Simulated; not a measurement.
## Mo2N monolayer: optical mode 6 A2u to Bu against strain, fitted and tested on a withheld row

System: Mo2N monolayer, 1 N and 2 Mo in the cell.

Method: DFT PBE, scalar-relativistic, plane waves, PAW; PAW set soft_1. Settings shared by all rows: cutoff 420 eV. The width is clamped, so the contraction across the strain that a free sheet shows is left out. These are harmonic frequencies at zero temperature: anharmonic shifts, linewidths and thermal expansion are left out. The runs are without spin polarisation, although the cell has an odd electron count. The starting cell was built on a prototype and not taken from a measurement. Only the zone centre was solved, so an instability at another wavevector cannot show here.

Optical modes are counted from below at rest and tracked from member to member by their patterns, and modes that stay within 0.3 cm⁻¹ of each other stand once; imaginary frequencies occur in the series; the cell is clamped and the atoms are relaxed; all runs use 18×18×1 k points and Methfessel-Paxton smearing of 0.2 eV.

Computed values, one withheld:

```csv
strain (%),optical mode 6 A2u to Bu (cm⁻¹)
-3,570.03
-2,577.75
-1,584.71
0,592.54
1,600.89
2,?
3,609.21
4,608.19
5,605.94
```

Fit the rows given and predict the optical mode 6 A2u to Bu at strain = 2 %.

**Law.** A mode that keeps its pattern shifts smoothly with strain, linearly at first; a cubic holds the slope and its change. In symbols, ω = c0 + c1 x + c2 x² + c3 x³, x in %, with optical mode 6 A2u to Bu in cm⁻¹.

**Fit.** Least squares on 8 rows gives c0 = 593.052, c1 = 7.571, c2 = -0.39737 and c3 = -0.12335.

```csv
strain (%),computed,fit,computed − fit
-3,570.03,570.093,-0.063
-2,577.75,577.307,0.443
-1,584.71,585.207,-0.497
0,592.54,593.052,-0.512
1,600.89,600.102,0.788
3,609.21,608.858,0.352
4,608.19,609.084,-0.894
5,605.94,605.554,0.386
```

At zero strain the mode shifts by 7.57 cm⁻¹, or 1.28 %, for each percent of strain.

**Prediction.** At strain = 2 % the law predicts 605.618 cm⁻¹. The computed value is 607.05 cm⁻¹, 1.432 above the prediction (0.2 % of it). The row lies between fitted rows, so this is an interpolation. The miss is 2.6 times the rms residual of the fit, 0.548.

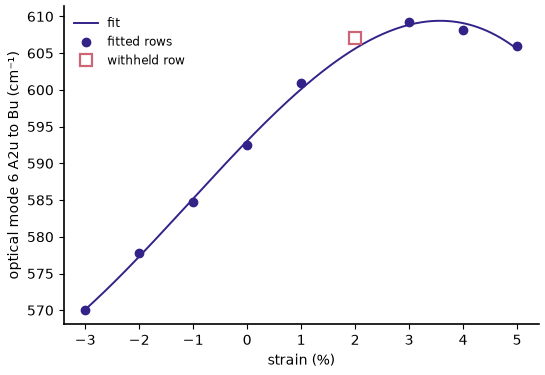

The rows, the fitted law and the withheld row.

Measured cost of this study's runs, whether or not they are used above (PBE, Mo2N, 3 atoms, cutoff 420 eV), all on 4 threads of Arm Neoverse V1, shared host:

| run | k-mesh | runs | wall time |
| --- | --- | --- | --- |
| cell relaxation | 9×9×1 | 1 | 13 s |
| cell relaxation | 18×18×1 | 2 | 11 to 25 s each |
| DFPT phonons | 18×18×1 | 9 | 91 s to 2.3 min each |
| relaxation of atoms | 18×18×1 | 8 | 22 to 30 s each |

[Logs are printed without paths, hosts, clocks, repeated set-up lines and the standing remarks that a program may print on its own settings, such as how far it seeks lower states.]

[Hosts, paths, dates, database ids (printed as entryN), source tags and the programs' standing remarks are cut or masked in the printed files.]
